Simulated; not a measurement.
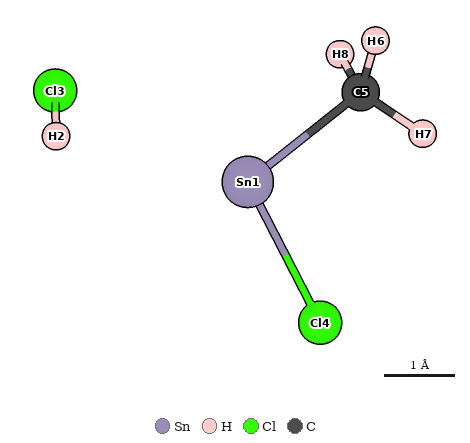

Figure 1. The starting structure (ball-and-stick view, seen on its broad side; atoms are numbered from 1 in the order of the input). Sticks mark near contacts.

## Geometry relaxation of CH4Cl2Sn

The run: geometry relaxation of CH4Cl2Sn. Method and program: RKS PBE0/def2-SVP.

It belongs to a series of runs on one base structure; here: end point B relaxed. Figures and captions count atoms from 1; the log counts them from 0 in places.

**The input**
```yaml
crystal:
  periodic: [false, false, false]
  atoms:
    - { symbol: Sn, position_ang: [-0.717326, 0.08873, 0.423151] }
    - { symbol: H, position_ang: [1.864681, 0.321203, 1.815145] }
    - { symbol: Cl, position_ang: [2.794769, -0.344764, 1.129669] }
    - { symbol: Cl, position_ang: [-1.407498, 1.659283, -1.257771] }
    - { symbol: C, position_ang: [-1.153526, -1.688195, -0.781619] }
    - { symbol: H, position_ang: [-1.67303, -2.434797, -0.161625] }
    - { symbol: H, position_ang: [-1.774836, -1.41245, -1.646161] }
    - { symbol: H, position_ang: [-0.211235, -2.14771, -1.130388] }
basis:
  gaussian: { orbitals: def2-SVP }
hamiltonian:
  xc: pbe0
relax:
  f_tol: 0.03
  max_steps: 50
```

Run as:
```bash
dft run input.yaml --threads 2 --pin off --max-ram 3072MiB --backend cpu --events-out ev --progress --plain --runs-dir out
```

**The program's output**
```
The last accepted step is kept in [file] (removed where the run ends without a failure and the disk answers)
Engine: dft, aarch64-unknown-linux-gnu
Functional definition: PBE0
  parameter a = 0.25
  parameter kappa = 0.804
  parameter beta = 0.06672455060314922
  exchange = (1 - a)*pbe_x(kappa = kappa, mu = beta*pi^2/3) + a*exact_x
  correlation = pbe_c(beta = beta)
1098 factors; integrals over basis functions are off by at most 3.2e-4 eV
mean field evaluation 1: about -31956.0934 eV, gradient 4.7e1 eV
mean field evaluation 2: about -31949.6192 eV, gradient 6.3e1 eV
mean field evaluation 4: about -31962.0886 eV, gradient 1.5e0 eV
mean field evaluation 8: about -31962.1148 eV, gradient 3.6e-2 eV
mean field -31962.11477927 eV, -1174.5860534388 hartree, gradient 8.6e-5 eV, S^2 0.000000; 0 other end points of the search recorded, 0 dependent functions left out
the calculation of the forces begins
reference -31962.11480682 eV, -1174.5860544509 hartree; 33, 33 occupied and 63, 63 virtual orbitals, 1098 factors
relax step   1: F+E_penalty+E_count = -31962.11477927 eV  Δ(F+E_penalty+E_count) = +0.000e0 eV  max|allowed force component| = 8.834e-1 eV/Å  Δτ_max = 0.0000 Å  (25 SCF iters, accepted)
these checks for a lower state are left out or cut short: starts, cluster_reference, orbital_swaps, neighbouring_geometries, increment
1098 factors; integrals over basis functions are off by at most 3.2e-4 eV
mean field evaluation 16: about -31961.8789 eV, gradient 7.3e0 eV
mean field -31962.11865511 eV, -1174.5861958731 hartree, gradient 9.3e-6 eV, S^2 0.000000; 0 other end points of the search recorded, 0 dependent functions left out
[... from here on the field's lines of each further geometry are left out, up to the last ...]
relax step   2: F+E_penalty+E_count = -31962.11865511 eV  Δ(F+E_penalty+E_count) = -3.876e-3 eV  max|allowed force component| = 9.683e-1 eV/Å  Δτ_max = 0.1928 Å  (29 SCF iters, accepted)
relax step   3: F+E_penalty+E_count = -31962.13223982 eV  Δ(F+E_penalty+E_count) = -1.358e-2 eV  max|allowed force component| = 1.237e0 eV/Å  Δτ_max = 0.1268 Å  (29 SCF iters, accepted)
relax step   4: F+E_penalty+E_count = -31962.16046944 eV  Δ(F+E_penalty+E_count) = -2.823e-2 eV  max|allowed force component| = 1.151e0 eV/Å  Δτ_max = 0.1918 Å  (29 SCF iters, accepted)
relax step   5: F+E_penalty+E_count = -31962.16652196 eV  Δ(F+E_penalty+E_count) = -6.053e-3 eV  max|allowed force component| = 1.570e0 eV/Å  Δτ_max = 0.1950 Å  (29 SCF iters, accepted)
relax step   6: F+E_penalty+E_count = -31962.23687959 eV  Δ(F+E_penalty+E_count) = -7.036e-2 eV  max|allowed force component| = 3.957e-1 eV/Å  Δτ_max = 0.1402 Å  (29 SCF iters, accepted)
relax step   7: F+E_penalty+E_count = -31962.23993162 eV  Δ(F+E_penalty+E_count) = -3.052e-3 eV  max|allowed force component| = 5.295e-1 eV/Å  Δτ_max = 0.1934 Å  (29 SCF iters, accepted)
relax step   8: F+E_penalty+E_count = -31962.25288723 eV  Δ(F+E_penalty+E_count) = -1.296e-2 eV  max|allowed force component| = 1.188e-1 eV/Å  Δτ_max = 0.0913 Å  (30 SCF iters, accepted)
relax step   9: F+E_penalty+E_count = -31962.25741489 eV  Δ(F+E_penalty+E_count) = -4.528e-3 eV  max|allowed force component| = 1.794e-1 eV/Å  Δτ_max = 0.1014 Å  (30 SCF iters, accepted)
relax step  10: F+E_penalty+E_count = -31962.26234342 eV  Δ(F+E_penalty+E_count) = -4.929e-3 eV  max|allowed force component| = 4.597e-2 eV/Å  Δτ_max = 0.0768 Å  (29 SCF iters, accepted)
relax step  11: F+E_penalty+E_count = -31962.22912916 eV  Δ(F+E_penalty+E_count) = +3.321e-2 eV  max|allowed force component| = 1.139e0 eV/Å  Δτ_max = 0.1933 Å  (28 SCF iters, rejected (line search))
relax step  12: F+E_penalty+E_count = -31962.26798440 eV  Δ(F+E_penalty+E_count) = -5.641e-3 eV  max|allowed force component| = 6.578e-2 eV/Å  Δτ_max = 0.0967 Å  (28 SCF iters, accepted)
relax step  13: F+E_penalty+E_count = -31962.26943630 eV  Δ(F+E_penalty+E_count) = -1.452e-3 eV  max|allowed force component| = 3.525e-1 eV/Å  Δτ_max = 0.0965 Å  (29 SCF iters, accepted)
relax step  14: F+E_penalty+E_count = -31962.27202326 eV  Δ(F+E_penalty+E_count) = -2.587e-3 eV  max|allowed force component| = 5.186e-1 eV/Å  Δτ_max = 0.1043 Å  (29 SCF iters, accepted)
relax step  15: F+E_penalty+E_count = -31962.29205894 eV  Δ(F+E_penalty+E_count) = -2.004e-2 eV  max|allowed force component| = 9.696e-2 eV/Å  Δτ_max = 0.2000 Å  (29 SCF iters, accepted)
relax step  16: F+E_penalty+E_count = -31962.29510005 eV  Δ(F+E_penalty+E_count) = -3.041e-3 eV  max|allowed force component| = 4.402e-2 eV/Å  Δτ_max = 0.0315 Å  (31 SCF iters, accepted)
relax step  17: F+E_penalty+E_count = -31962.30313427 eV  Δ(F+E_penalty+E_count) = -8.034e-3 eV  max|allowed force component| = 5.182e-2 eV/Å  Δτ_max = 0.0741 Å  (30 SCF iters, accepted)
relax step  18: F+E_penalty+E_count = -31962.29800848 eV  Δ(F+E_penalty+E_count) = +5.126e-3 eV  max|allowed force component| = 1.283e0 eV/Å  Δτ_max = 0.1954 Å  (28 SCF iters, rejected (line search))
relax step  19: F+E_penalty+E_count = -31962.31545451 eV  Δ(F+E_penalty+E_count) = -1.232e-2 eV  max|allowed force component| = 1.505e-1 eV/Å  Δτ_max = 0.0953 Å  (30 SCF iters, accepted)
relax step  20: F+E_penalty+E_count = -31962.32957440 eV  Δ(F+E_penalty+E_count) = -1.412e-2 eV  max|allowed force component| = 2.552e-1 eV/Å  Δτ_max = 0.0962 Å  (30 SCF iters, accepted)
relax step  21: F+E_penalty+E_count = -31962.35184011 eV  Δ(F+E_penalty+E_count) = -2.227e-2 eV  max|allowed force component| = 5.779e-1 eV/Å  Δτ_max = 0.1464 Å  (28 SCF iters, accepted)
relax step  22: F+E_penalty+E_count = -31962.37701158 eV  Δ(F+E_penalty+E_count) = -2.517e-2 eV  max|allowed force component| = 8.138e-1 eV/Å  Δτ_max = 0.2000 Å  (29 SCF iters, accepted)
relax step  23: F+E_penalty+E_count = -31962.42291525 eV  Δ(F+E_penalty+E_count) = -4.590e-2 eV  max|allowed force component| = 7.920e-1 eV/Å  Δτ_max = 0.1952 Å  (29 SCF iters, accepted)
relax step  24: F+E_penalty+E_count = -31962.47440996 eV  Δ(F+E_penalty+E_count) = -5.149e-2 eV  max|allowed force component| = 2.726e-1 eV/Å  Δτ_max = 0.1950 Å  (29 SCF iters, accepted)
relax step  25: F+E_penalty+E_count = -31962.47203634 eV  Δ(F+E_penalty+E_count) = +2.374e-3 eV  max|allowed force component| = 3.380e-1 eV/Å  Δτ_max = 0.1550 Å  (29 SCF iters, rejected (line search))
relax step  26: F+E_penalty+E_count = -31962.48892836 eV  Δ(F+E_penalty+E_count) = -1.452e-2 eV  max|allowed force component| = 6.182e-2 eV/Å  Δτ_max = 0.0751 Å  (30 SCF iters, accepted)
relax step  27: F+E_penalty+E_count = -31962.49355035 eV  Δ(F+E_penalty+E_count) = -4.622e-3 eV  max|allowed force component| = 6.588e-2 eV/Å  Δτ_max = 0.0971 Å  (30 SCF iters, accepted)
relax step  28: F+E_penalty+E_count = -31962.49263933 eV  Δ(F+E_penalty+E_count) = +9.110e-4 eV  max|allowed force component| = 8.029e-2 eV/Å  Δτ_max = 0.0645 Å  (30 SCF iters, rejected (line search))
relax step  29: F+E_penalty+E_count = -31962.49442685 eV  Δ(F+E_penalty+E_count) = -8.765e-4 eV  max|allowed force component| = 3.151e-2 eV/Å  Δτ_max = 0.0309 Å  (30 SCF iters, accepted)
the calculation of the forces begins
reference -31962.49459460 eV, -1174.6000113945 hartree; 33, 33 occupied and 63, 63 virtual orbitals, 1099 factors
relax step  30: F+E_penalty+E_count = -31962.49456979 eV  Δ(F+E_penalty+E_count) = -1.429e-4 eV  max|allowed force component| = 4.413e-3 eV/Å  Δτ_max = 0.0079 Å  (24 SCF iters, accepted)
1099 factors; integrals over basis functions are off by at most 3.3e-4 eV
mean field evaluation 224: about -31962.4673 eV, gradient 4.7e-1 eV
```

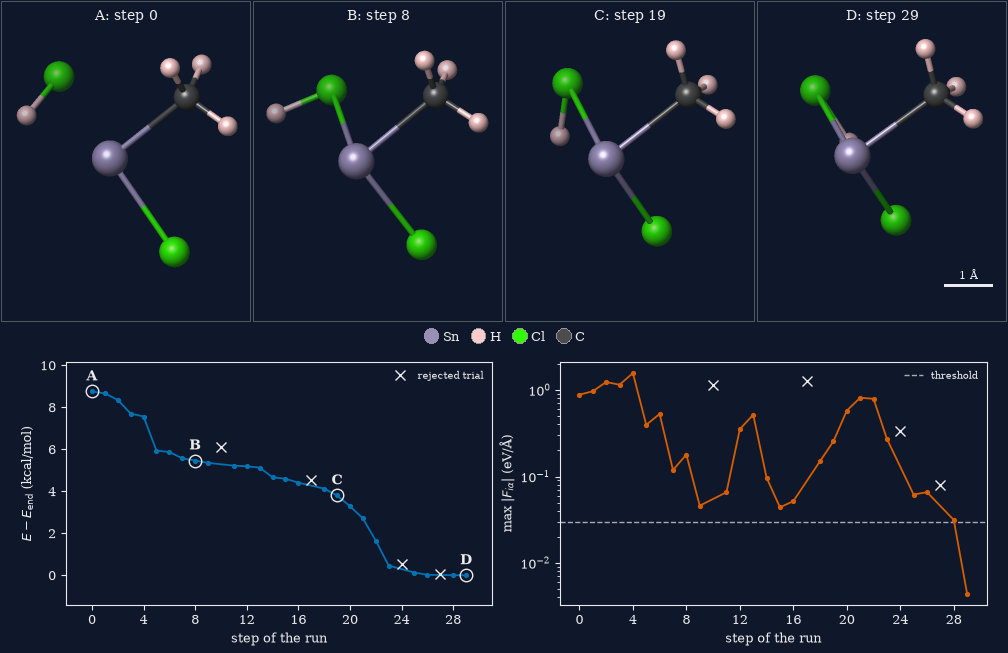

Figure 2. Frames of the relaxation (ball-and-stick view, seen at a tilt) above the curves, on which the letters mark them (the first geometry is step 0 here and step 1 in the log).

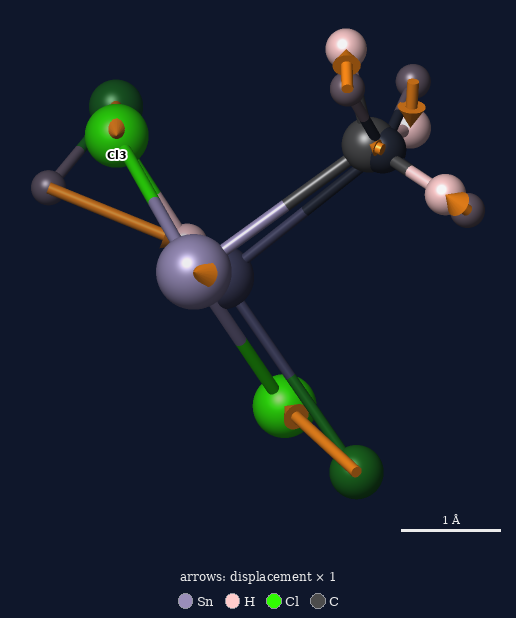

Figure 3. Start (faint) and end (solid) with the displacements as orange arrows, at true length (ball-and-stick view, seen at a tilt). The two geometries are laid on each other by the best rigid fit. The largest move after the best rigid fit is that of H2, 1.52 Å. Largest moves by element: H 1.52 Å, Cl 1.51 Å, Sn 0.63 Å, C 0.15 Å. Among the contacts that change: Sn1–Cl3 3.609 → 2.936 Å, Sn1–Cl4 2.402 → 2.500 Å, Sn1–C5 2.191 → 2.195 Å. Among the angles that change: H6–C5–H8 107.4° → 109.7°, Cl4–Sn1–C5 95.1° → 92.9°. The energy falls by 8.76 kcal/mol in 29 geometry steps. The largest force component goes from 0.88 to 0.0044 eV/Å. The line search rejected the trial steps at points 10, 17, 24, 27 (counted from 0) and went back. (Atoms are counted from 1 in the order of the input.)

```
mean field -31962.49456979 eV, -1174.6000104828 hartree, gradient 2.0e-5 eV, S^2 0.000000; 1 other end points of the search recorded, 0 dependent functions left out
the calculation of the forces begins
reference -31962.49459460 eV, -1174.6000113945 hartree; 33, 33 occupied and 63, 63 virtual orbitals, 1099 factors
Total energy: -31962.49459460 eV, -1174.6000113945 hartree
Atom 0 at    -1.222899    -0.064102     0.777491 Å, force     0.000741     0.004215    -0.002773 eV/Å
Atom 1 at     1.443113     0.480879     0.489942 Å, force     0.000335    -0.002829     0.001920 eV/Å
Atom 2 at     1.614930    -0.464776     1.413243 Å, force     0.001237     0.001455    -0.002347 eV/Å
Atom 3 at     0.056602     1.557385    -0.631181 Å, force    -0.002657    -0.001010     0.001827 eV/Å
Atom 4 at    -1.053180    -1.664221    -0.715062 Å, force     0.000422    -0.004316     0.004413 eV/Å
Atom 5 at    -1.175481    -2.653924    -0.247238 Å, force     0.000197    -0.001027    -0.000705 eV/Å
Atom 6 at    -1.855192    -1.532716    -1.461278 Å, force    -0.002040     0.002293    -0.003256 eV/Å
Atom 7 at    -0.085894    -1.617225    -1.235516 Å, force     0.001764     0.001221     0.000921 eV/Å
Dipole moment:    -0.245564    -0.341005     0.188121 e Å
```

**Trajectory as extended XYZ (Å, eV, eV/Å), 13 of the 30 frames kept, from step=1 to step=30**
```
8
Properties=species:S:1:pos:R:3:forces:R:3 step=1 energy=-31962.11478
Sn   -0.7173    0.0887    0.4232    0.0148  -0.0156   0.0071
H     1.8647    0.3212    1.8151    0.8548  -0.5839  -0.5805
Cl    2.7948   -0.3448    1.1297   -0.8834   0.5968   0.5705
Cl   -1.4075    1.6593   -1.2578    0.0198   0.0279  -0.0097
C    -1.1535   -1.6882   -0.7816    0.0508  -0.0128   0.0116
H    -1.6730   -2.4348   -0.1616   -0.0491  -0.0425   0.0112
H    -1.7748   -1.4124   -1.6462    0.0401  -0.0402  -0.0004
H    -0.2112   -2.1477   -1.1304   -0.0478   0.0704  -0.0097
8
Properties=species:S:1:pos:R:3:forces:R:3 step=3 energy=-31962.13224
Sn   -0.7499    0.0806    0.4517   -0.1443   0.0075   0.0946
H     2.0242    0.3474    1.9816    0.6573  -0.8029  -1.2372
Cl    2.5432   -0.3274    0.9372   -0.6354   0.8037   1.1967
Cl   -1.3379    1.6611   -1.2686    0.0537   0.0152  -0.0355
C    -1.1489   -1.6970   -0.7734    0.0854  -0.0286  -0.0174
H    -1.6847   -2.4560   -0.1805   -0.0036   0.0036   0.0040
H    -1.7352   -1.4303   -1.6645    0.0111   0.0039   0.0090
H    -0.1888   -2.1372   -1.0932   -0.0240  -0.0024  -0.0141
8
Properties=species:S:1:pos:R:3:forces:R:3 step=6 energy=-31962.23688
Sn   -0.9363    0.0526    0.5912   -0.0429   0.0827  -0.2430
H     2.0587    0.3309    1.8941    0.1113  -0.2097  -0.3949
Cl    2.2134   -0.2859    0.7561   -0.1221   0.2206   0.3957
Cl   -1.0415    1.6511   -1.2392    0.0322  -0.1193   0.1754
C    -1.1250   -1.7008   -0.7322    0.0560  -0.0673   0.0988
H    -1.6293   -2.5295   -0.2055    0.0293   0.0440  -0.0437
H    -1.6942   -1.4263   -1.6325    0.0137   0.0053   0.0009
H    -0.1238   -2.0508   -1.0416   -0.0776   0.0438   0.0107
8
Properties=species:S:1:pos:R:3:forces:R:3 step=8 energy=-31962.25289
Sn   -1.0019    0.0455    0.5945   -0.0507   0.0992  -0.1020
H     2.1744    0.3791    1.8669   -0.0002   0.0333   0.0307
Cl    2.0981   -0.3138    0.7845   -0.0053  -0.0411  -0.0560
Cl   -0.9925    1.6604   -1.2208    0.0214  -0.1108   0.1188
C    -1.1284   -1.7077   -0.7345    0.0736  -0.0429   0.0484
H    -1.6175   -2.5532   -0.2220    0.0153   0.0415  -0.0243
H    -1.6931   -1.4396   -1.6396    0.0049  -0.0046  -0.0094
H    -0.1170   -2.0294   -1.0386   -0.0590   0.0255  -0.0063
8
Properties=species:S:1:pos:R:3:forces:R:3 step=11 energy=-31962.22913 accepted=F
Sn   -1.1348    0.0658    0.6049    0.0002   0.0165   0.0214
H     2.1994    0.5143    1.6646   -0.3611  -1.1267  -0.7875
Cl    1.8634   -0.5568    0.9328    0.3609   1.1387   0.7933
Cl   -0.7914    1.6645   -1.1785    0.0149  -0.0268   0.0127
C    -1.1090   -1.6871   -0.7247    0.1068  -0.3072  -0.0635
H    -1.4079   -2.6158   -0.1934    0.0535   0.2767  -0.1409
H    -1.8032   -1.5048   -1.5660    0.0982  -0.0457   0.1020
H    -0.0945   -1.8388   -1.1494   -0.2733   0.0744   0.0623
8
Properties=species:S:1:pos:R:3:forces:R:3 step=13 energy=-31962.26944
Sn   -1.1065    0.0504    0.6084   -0.0353   0.0174   0.0073
H     2.1640    0.5281    1.6667   -0.0982  -0.3525  -0.2544
Cl    1.8879   -0.5314    0.9590    0.1102   0.3502   0.2518
Cl   -0.7459    1.6400   -1.1795    0.0151  -0.0173   0.0141
C    -1.1177   -1.6973   -0.7306    0.0559   0.0271  -0.0536
H    -1.3868   -2.6223   -0.1952    0.0124   0.0286  -0.0413
H    -1.8469   -1.5078   -1.5372    0.0360  -0.0446   0.0548
H    -0.1262   -1.8185   -1.2011   -0.0962  -0.0088   0.0213
8
Properties=species:S:1:pos:R:3:forces:R:3 step=15 energy=-31962.29206
Sn   -1.1850    0.0271    0.6308   -0.0040  -0.0242   0.0100
H     2.1315    0.6192    1.3987   -0.0336  -0.0815  -0.0528
Cl    1.8006   -0.6069    1.1581    0.0181   0.0970   0.0411
Cl   -0.5665    1.6260   -1.0780    0.0308  -0.0007   0.0187
C    -1.1170   -1.6938   -0.7378    0.0152   0.0279   0.0060
H    -1.2927   -2.6495   -0.2229   -0.0019  -0.0281   0.0409
H    -1.8997   -1.5531   -1.4991   -0.0455   0.0012  -0.0457
H    -0.1492   -1.7277   -1.2594    0.0210   0.0085  -0.0182
8
Properties=species:S:1:pos:R:3:forces:R:3 step=18 energy=-31962.29801 accepted=F
Sn   -1.2215   -0.0120    0.6602   -0.0026  -0.0138  -0.0210
H     2.0394    0.6771    1.1185   -0.3198  -1.2551   0.1240
Cl    1.7461   -0.6107    1.3282    0.2672   1.2832  -0.1726
Cl   -0.3854    1.6124   -0.9429    0.0540  -0.0227   0.0687
C    -1.1191   -1.6964   -0.7504    0.0172   0.0271  -0.0043
H    -1.2559   -2.6617   -0.2398    0.0070  -0.0249   0.0087
H    -1.9227   -1.5774   -1.4955   -0.0230   0.0061  -0.0109
H    -0.1590   -1.6900   -1.2878    0.0001   0.0001   0.0074
8
Properties=species:S:1:pos:R:3:forces:R:3 step=20 energy=-31962.32957
Sn   -1.2189   -0.0154    0.6570   -0.0208  -0.0080   0.0271
H     2.0168    0.6759    1.1314   -0.0867  -0.2407  -0.0557
Cl    1.7490   -0.5853    1.2884    0.0481   0.2552   0.0201
Cl   -0.3554    1.6157   -0.9220    0.0461  -0.0185   0.0394
C    -1.1224   -1.7023   -0.7489    0.0300   0.0238  -0.0272
H    -1.2660   -2.6664   -0.2367   -0.0009  -0.0015   0.0006
H    -1.9220   -1.5786   -1.4983   -0.0094  -0.0064  -0.0009
H    -0.1590   -1.7023   -1.2806   -0.0065  -0.0040  -0.0033
8
Properties=species:S:1:pos:R:3:forces:R:3 step=23 energy=-31962.42291
Sn   -1.2575   -0.0645    0.7156    0.1971   0.1831  -0.1036
H     1.7328    0.6161    0.6964   -0.2019  -0.7807   0.3846
Cl    1.6890   -0.4958    1.4396    0.0081   0.7920  -0.4700
Cl   -0.0620    1.6025   -0.7009   -0.0456  -0.2345   0.2175
C    -1.1055   -1.6985   -0.7437    0.0847   0.0432  -0.0419
H    -1.2202   -2.6786   -0.2539   -0.0067   0.0124  -0.0029
H    -1.9119   -1.5820   -1.4875   -0.0152  -0.0053   0.0031
H    -0.1427   -1.6579   -1.2753   -0.0204  -0.0101   0.0132
8
Properties=species:S:1:pos:R:3:forces:R:3 step=25 energy=-31962.47204 accepted=F
Sn   -1.2815   -0.0582    0.7555    0.3379   0.0136  -0.1712
H     1.4464    0.5006    0.5412    0.0522   0.0281  -0.0648
Cl    1.7211   -0.4412    1.4323   -0.1791  -0.0349   0.0463
Cl    0.0720    1.5368   -0.6305   -0.1450  -0.0461   0.0911
C    -1.0675   -1.6671   -0.7289   -0.1214   0.0035   0.0676
H    -1.1848   -2.6516   -0.2501   -0.0022  -0.0274   0.0050
H    -1.8775   -1.5514   -1.4708    0.0161   0.0019  -0.0004
H    -0.1061   -1.6265   -1.2584    0.0413   0.0613   0.0263
8
Properties=species:S:1:pos:R:3:forces:R:3 step=28 energy=-31962.49264 accepted=F
Sn   -1.2239   -0.0666    0.7823   -0.0010   0.0224   0.0032
H     1.4396    0.4587    0.4624   -0.0080  -0.0137   0.0803
Cl    1.6012   -0.4459    1.4348    0.0117  -0.0011  -0.0590
Cl    0.0707    1.5502   -0.6248   -0.0139   0.0000  -0.0256
C    -1.0515   -1.6620   -0.7146   -0.0206  -0.0156  -0.0101
H    -1.1612   -2.6562   -0.2528    0.0088   0.0075   0.0057
H    -1.8629   -1.5352   -1.4527    0.0200   0.0079   0.0103
H    -0.0900   -1.6018   -1.2440    0.0031  -0.0075  -0.0048
8
Properties=species:S:1:pos:R:3:forces:R:3 step=30 energy=-31962.49457
Sn   -1.2229   -0.0641    0.7775    0.0007   0.0042  -0.0028
H     1.4431    0.4809    0.4899    0.0003  -0.0028   0.0019
Cl    1.6149   -0.4648    1.4132    0.0012   0.0015  -0.0023
Cl    0.0566    1.5574   -0.6312   -0.0027  -0.0010   0.0018
C    -1.0532   -1.6642   -0.7151    0.0004  -0.0043   0.0044
H    -1.1755   -2.6539   -0.2472    0.0002  -0.0010  -0.0007
H    -1.8552   -1.5327   -1.4613   -0.0020   0.0023  -0.0033
H    -0.0859   -1.6172   -1.2355    0.0018   0.0012   0.0009
```

**Key numbers**

| quantity | value |
| --- | --- |
| outcome | converged |
| total energy | −31962.4946 eV |
| mean-field energy | −31962.4946 eV |
| largest force (length of the vector) at the end | 0.006 eV/Å |
| hardware | 2 threads of Arm Neoverse V1, 24 GiB of memory available, shared host |
| wall time | 85 s (CPU time 2.7 min) |
| peak memory | 0.22 GiB |
